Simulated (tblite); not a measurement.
**Molecular dynamics, with input and output: C6H8**

C6H8, computed with GFN2-xTB Langevin dynamics, gas phase (tblite 0.8.0).

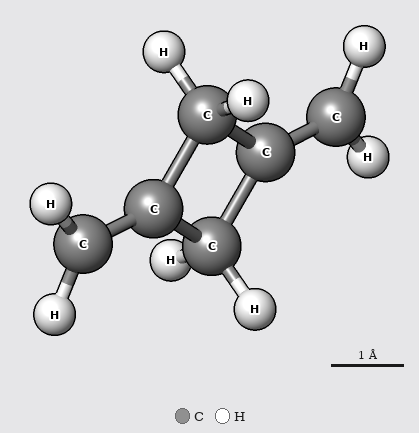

Figure 1. The structure as given in the input (ball-and-stick view, seen at a tilt). Bond lengths as drawn: C–C 1.32 to 1.51 Å and C–H 1.08 to 1.09 Å.

The input
```
{"job": {"dt": 1.5, "steps": 8000, "equilibration": 400, "friction": 0.005, "h_mass": 4.0, "temperature": 200, "xc": "GFN2-xTB", "basis": "xTB", "kind": "md"}, "charge": 0, "multiplicity": 1}
C     -2.324611     0.398282     0.114588
C     -1.029953     0.176017     0.047492
C      0.174836     0.804441     0.705683
C      1.029462    -0.177038    -0.059625
C      2.324231    -0.398533    -0.126922
C     -0.175194    -0.805286    -0.718159
H     -2.734833     1.171608     0.742739
H     -3.029341    -0.183489    -0.456164
H      0.341565     1.853186     0.456029
H      0.214068     0.701196     1.790915
H      2.734380    -1.171441    -0.755560
H      3.028497     0.184382     0.443234
H     -0.342295    -1.854216    -0.469526
H     -0.213524    -0.701000    -1.803391
```

The first line tells a small driver script what to run in tblite; the rest is the geometry in Å.

Hardware: 1 CPU thread, shared host.

Launch command:
```bash
OMP_NUM_THREADS=1 python <driver script> task.json out
```

Output
```
t/fs     T/K   E - E0/eV
     0.0    242.9     0.0000
   525.0    184.5     0.3944
  1050.0    221.1     0.3003
  1575.0    134.5     0.3438
  2100.0    178.1     0.2504
  2625.0    131.7     0.2552
  3150.0    131.8     0.3080
  3675.0    195.3     0.2662
  4200.0    171.9     0.1423
  4725.0    166.6     0.4302
  5250.0    228.4     0.2246
  5775.0    271.4     0.2793
  6300.0    147.4     0.2460
  6825.0    183.7     0.2591
  7350.0    125.3     0.4359
  7875.0    229.3     0.2461
  8400.0    203.3     0.3386
  8925.0    179.9     0.3039
  9450.0    131.5     0.2685
  9975.0    204.1     0.2355
 10500.0    178.3     0.3689
 11025.0    218.7     0.2307
 11550.0    146.3     0.2263
 12075.0    233.5     0.2450
 12600.0    197.8     0.3184
```

Trajectory as extended XYZ (Å, eV, eV/Å), 7 of the 25 frames kept, from step=0 to step=8400
```
14
Properties=species:S:1:pos:R:3:forces:R:3 step=0 time_fs=0.0 energy=-458.45305 temperature=242.9
C    -2.3246    0.3983    0.1146   -0.0020   0.0000  -0.0010
C    -1.0300    0.1760    0.0475    0.0000   0.0010   0.0000
C     0.1748    0.8044    0.7057   -0.0010   0.0000   0.0000
C     1.0295   -0.1770   -0.0596    0.0020   0.0000  -0.0010
C     2.3242   -0.3985   -0.1269   -0.0010   0.0010  -0.0020
C    -0.1752   -0.8053   -0.7182   -0.0010   0.0010   0.0000
H    -2.7348    1.1716    0.7427    0.0030  -0.0010   0.0010
H    -3.0293   -0.1835   -0.4562    0.0020  -0.0010   0.0000
H     0.3416    1.8532    0.4560    0.0000   0.0020  -0.0010
H     0.2141    0.7012    1.7909   -0.0020  -0.0010   0.0020
H     2.7344   -1.1714   -0.7556    0.0010  -0.0010   0.0010
H     3.0285    0.1844    0.4432    0.0000  -0.0020   0.0000
H    -0.3423   -1.8542   -0.4695    0.0010  -0.0010   0.0010
H    -0.2135   -0.7010   -1.8034   -0.0010   0.0000   0.0000
14
Properties=species:S:1:pos:R:3:forces:R:3 step=1400 time_fs=2100.0 energy=-458.20261 temperature=178.1
C    -1.3140   -0.2579   -0.4764   -0.8880   0.0240   0.0050
C    -0.0678   -0.4429   -0.1819    1.7260  -0.3180  -0.0510
C     0.7945   -0.2746    1.0536   -0.1860  -0.2590  -0.9980
C     1.9308   -0.8865    0.2078   -1.6640   0.0610   0.3350
C     3.1601   -1.1729    0.4881    1.7650  -0.5230  -0.7030
C     1.0653   -1.0735   -1.0245   -0.5990   1.2910   1.6170
H    -2.0630    0.0620    0.2206   -0.0730   0.2190   0.0260
H    -1.5960   -0.5110   -1.4652   -0.6450  -0.0610  -0.6140
H     0.9529    0.7759    1.3044    0.1200  -0.1010   0.0860
H     0.3504   -0.7866    1.9188    0.6430  -0.0390  -0.1580
H     3.8923   -1.5479   -0.2475   -0.6720   0.1250   0.3640
H     3.5639   -1.0168    1.4511    0.3030   0.2110   0.7690
H     0.8146   -2.0897   -1.2345    0.1460  -0.6410  -0.3730
H     1.3788   -0.5194   -1.8940    0.0250   0.0100  -0.3060
14
Properties=species:S:1:pos:R:3:forces:R:3 step=2800 time_fs=4200.0 energy=-458.31073 temperature=171.9
C    -1.1326   -3.0103    0.5134    2.3480   0.1830   0.9040
C     0.1516   -3.0188    0.9536   -1.9250  -0.2370  -0.8840
C     1.0333   -2.0004    1.6157    0.1800   0.3320  -0.1490
C     2.1560   -3.0020    1.5785    0.7840   0.1550   0.2280
C     3.3893   -2.9460    2.0695   -0.6430  -1.1350  -0.6260
C     1.2873   -4.0204    0.9009   -0.1560  -0.4230  -0.7200
H    -1.7568   -2.1537    0.6844   -0.0200   0.1090  -0.0480
H    -1.5708   -3.8332   -0.0086   -0.0210  -0.2630  -0.0020
H     1.1978   -1.0595    1.0732   -0.1240  -0.2130   0.1310
H     0.7693   -1.7908    2.6388   -0.2930   0.3590   0.3840
H     4.0645   -3.8060    2.0726   -0.3190   0.4000  -0.1600
H     3.7637   -2.0480    2.4793    0.2480   0.5850   0.4000
H     1.1392   -4.9588    1.4462   -0.0150   0.1220  -0.1410
H     1.5815   -4.2575   -0.1489   -0.0440   0.0280   0.6840
14
Properties=species:S:1:pos:R:3:forces:R:3 step=4200 time_fs=6300.0 energy=-458.20701 temperature=147.4
C     1.2402   -2.7751    3.0806    0.3090   0.8690  -0.2300
C     2.3731   -2.1684    2.7202   -0.1620  -0.9100   0.6620
C     2.9778   -0.8337    3.0333   -0.2050   0.5510  -1.9880
C     4.1974   -1.2195    2.2345   -0.3840  -0.5780   0.0200
C     5.3124   -0.6261    1.8899   -0.2100   0.0510  -0.5270
C     3.6486   -2.5951    1.9972   -1.0020   0.0350  -0.2580
H     0.4638   -2.2041    3.6355    0.6980  -0.6990  -0.4660
H     1.0178   -3.7910    2.7600   -0.0180   0.4180   0.1860
H     2.4738   -0.0093    2.5172   -0.2140   0.0680   0.0640
H     3.1190   -0.5327    4.0159    0.2050   0.2420   1.8890
H     5.9719   -1.0346    1.1379    0.1260  -0.0290   0.3830
H     5.4634    0.3679    2.2299    0.4210   0.5810   0.0590
H     4.2288   -3.3094    2.5359    0.2990  -0.7460   0.4340
H     3.4954   -2.9713    0.9898    0.1370   0.1480  -0.2300
14
Properties=species:S:1:pos:R:3:forces:R:3 step=5600 time_fs=8400.0 energy=-458.11445 temperature=203.3
C     1.3706   -2.2877    3.8955   -0.4230  -1.1410   0.3230
C     2.3209   -1.5060    3.4505   -0.3240   0.5530  -0.5330
C     2.6554   -0.0408    3.7349   -1.1020  -0.9180   1.7400
C     3.7466   -0.1882    2.7335   -0.2340   0.9110  -0.3540
C     4.5264    0.7525    2.2527    0.9280  -2.0770  -1.1970
C     3.3553   -1.5841    2.3631    0.0350  -0.2400  -0.3560
H     0.6665   -1.8670    4.6068    0.0910  -0.3960  -0.0020
H     1.2785   -3.3795    3.6560    0.0390   1.3500   0.1050
H     1.8053    0.6581    3.5566    0.8100  -0.2940  -0.0760
H     2.9364    0.0414    4.8263    0.0090   0.3070  -1.0460
H     5.2570    0.5252    1.4707   -0.3060   0.2030   0.2800
H     4.5735    1.6682    2.7085    0.0680   1.9500   0.7140
H     4.1189   -2.3548    2.5079   -0.1280   0.0850  -0.3540
H     2.8893   -1.6150    1.3434    0.5360  -0.2930   0.7570
14
Properties=species:S:1:pos:R:3:forces:R:3 step=7000 time_fs=10500.0 energy=-458.08411 temperature=178.3
C     3.6392   -2.0093    2.6364    1.0850   0.3480  -0.6970
C     4.7428   -1.3054    2.9050   -1.7060  -0.0420  -0.6510
C     5.3196   -0.5480    4.0382    2.1760  -0.9880   1.1630
C     6.3001    0.0882    3.0761    0.4110   0.1670   0.1930
C     7.3700    0.8580    3.1902   -1.1200  -0.6500   1.2890
C     5.6169   -0.5606    1.9262    0.1660  -0.9540  -0.2570
H     2.9228   -2.4345    3.3208    0.2850   0.1280   0.0060
H     3.5137   -2.1970    1.5588   -0.2990  -0.2420   0.6980
H     4.7470    0.2199    4.4723   -1.1370   0.5500   0.7370
H     5.8055   -1.1760    4.8457   -0.5400   0.6460  -0.6230
H     7.9113    1.1674    2.3554    0.7020   0.4320  -0.9330
H     7.6873    1.1768    4.1766    0.0860   0.0280  -0.2550
H     6.2360   -1.1347    1.2549    0.4060  -0.4200  -0.1160
H     5.0213    0.0462    1.2940   -0.5160   0.9960  -0.5530
14
Properties=species:S:1:pos:R:3:forces:R:3 step=8400 time_fs=12600.0 energy=-458.13465 temperature=197.8
C     7.3882   -2.4977    1.9017    0.4480  -0.9600  -0.0330
C     8.0350   -1.9243    2.9090   -0.3500   0.0670  -0.0980
C     9.4719   -1.8260    3.4202    0.4560   0.4540  -1.1430
C     8.9481   -1.0381    4.5799   -0.7770  -0.0500   1.3760
C     9.3703   -0.5758    5.7516    0.8070  -0.0190  -0.6160
C     7.5137   -1.0786    4.0680    0.5870  -1.1200   0.3710
H     7.8747   -3.2318    1.1981   -0.4780   1.1760   0.7270
H     6.2973   -2.4256    1.8214    0.6300   0.0170   0.0160
H     9.8844   -2.8151    3.6625    0.1990   0.4260  -0.0930
H    10.2004   -1.2148    2.7551   -1.0540  -1.1370   0.8940
H     8.7053   -0.0369    6.4233    0.2670  -0.3120  -0.2200
H    10.4386   -0.6250    6.0202   -0.7480   0.0630  -0.0460
H     7.2281   -0.1062    3.7858   -0.7180   1.1600  -0.4610
H     6.7348   -1.5145    4.7490    0.7310   0.2340  -0.6750
```

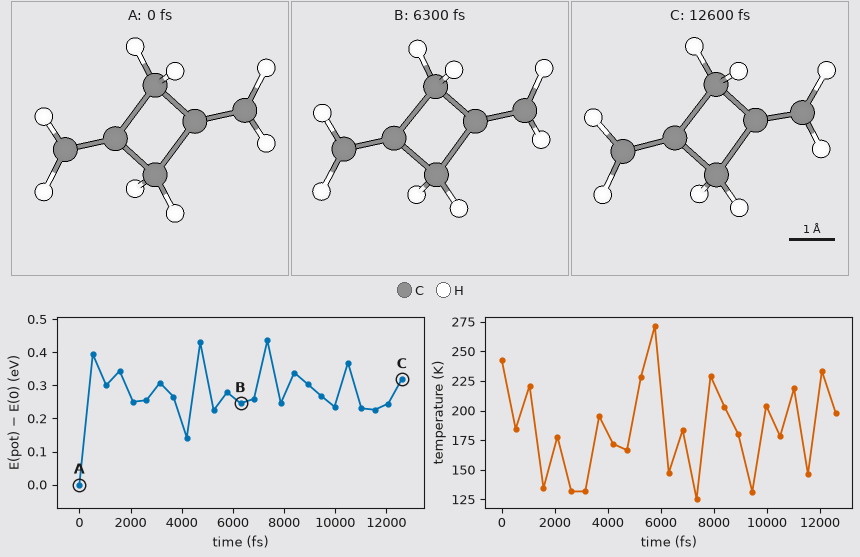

Figure 2. Frames of the molecular dynamics (ball-and-stick, seen at a tilt) above the curves, on which the letters mark them. The trajectory kept here has 25 frames over 12600 fs. The temperature starts at 243 K, ranges from 125 to 271 K and averages 183 K over the second half. The potential energy ends 0.318 eV above its first value. After an unweighted best fit of the last frame on the first, the root-mean-square displacement is 0.14 Å, and H7 has moved furthest (0.23 Å).

Summary

| quantity | value |
| --- | --- |
| outcome | finished |
| mean temperature over the second half | 183 K |
| trajectory | 25 frames kept, 12600 fs |
| wall time | 60 s |
| peak memory | 0.43 GiB |

Hardware: one thread of AMD EPYC 7B13. The machine was shared with other jobs.
